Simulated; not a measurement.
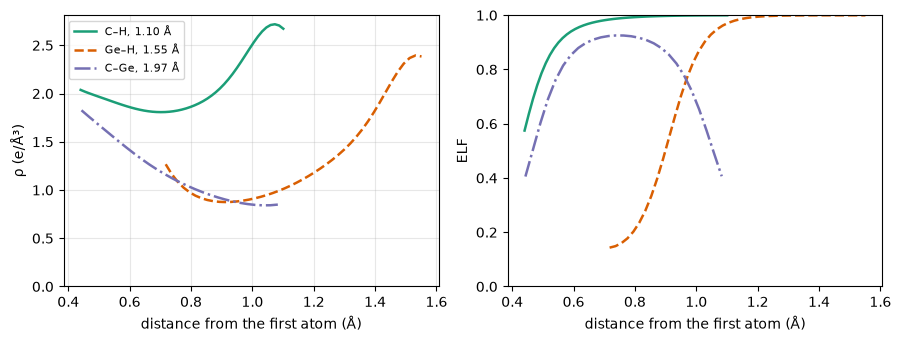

C3H10Ge (SMILES [CH3][GeH]([CH3])[CH3]). Total electron density and ELF along straight lines between neighbouring atoms. The curves leave out the atomic cores.

Geometry: B3LYP-D3(BJ)/def2-SVP.

Computed with isolated molecule in a Gaussian basis; Kohn-Sham density functional theory, functional PBE0.

Input file:

```
crystal:
  periodic: [false, false, false]
  atoms:
    - {symbol: C, position_ang: [-3.339912, -0.041839, -0.236454]}
    - {symbol: C, position_ang: [-0.524697, 1.477874, 0.137759]}
    - {symbol: C, position_ang: [-1.662738, -0.406359, 2.489219]}
    - {symbol: Ge, position_ang: [-2.150590, 0.850631, 1.054299]}
    - {symbol: H, position_ang: [-4.257088, -0.396415, 0.258324]}
    - {symbol: H, position_ang: [-2.830386, -0.909026, -0.685024]}
    - {symbol: H, position_ang: [-3.626548, 0.648153, -1.044844]}
    - {symbol: H, position_ang: [-2.889330, 2.067142, 1.671505]}
    - {symbol: H, position_ang: [0.014013, 0.625403, -0.304884]}
    - {symbol: H, position_ang: [0.150180, 1.985593, 0.843806]}
    - {symbol: H, position_ang: [-0.778466, 2.183716, -0.667927]}
    - {symbol: H, position_ang: [-0.998937, 0.076822, 3.222461]}
    - {symbol: H, position_ang: [-2.560261, -0.763968, 3.016767]}
    - {symbol: H, position_ang: [-1.137842, -1.277946, 2.067710]}
basis:
  gaussian:
    orbitals: def2-TZVPD
hamiltonian:
  xc: {name: PBE0}
output: {forces: true, orbitals: {seedname: orbitals}}
```

Run with:

```sh
dft run input.yaml --threads 2 --pin off --max-ram 4350MiB --events-out events.jsonl --progress --plain --runs-dir runs
```

**What can be read from the curves?**

C–H (1.10 Å): the density is about 1.9 e/Å³ at the midpoint; the ELF climbs to about 1 towards the hydrogen, as it does in any bond to H; a covalent bond by its length.
Ge–H (1.55 Å): ρ at the midpoint is about 1 e/Å³; the ELF climbs to about 1 towards the hydrogen.
C–Ge (1.97 Å): ρ is about 0.85 e/Å³ halfway; the ELF peaks at about 0.95 in the valence shell of C, 0.7 Å from its nucleus, and is about 0.70 at the midpoint.

Time and hardware: the run behind this (14 atoms in its input) took 4.5 s of wall time on 2 threads of AMD EPYC 9R45 (Zen 5). The host was shared with other jobs. The program was a development build.
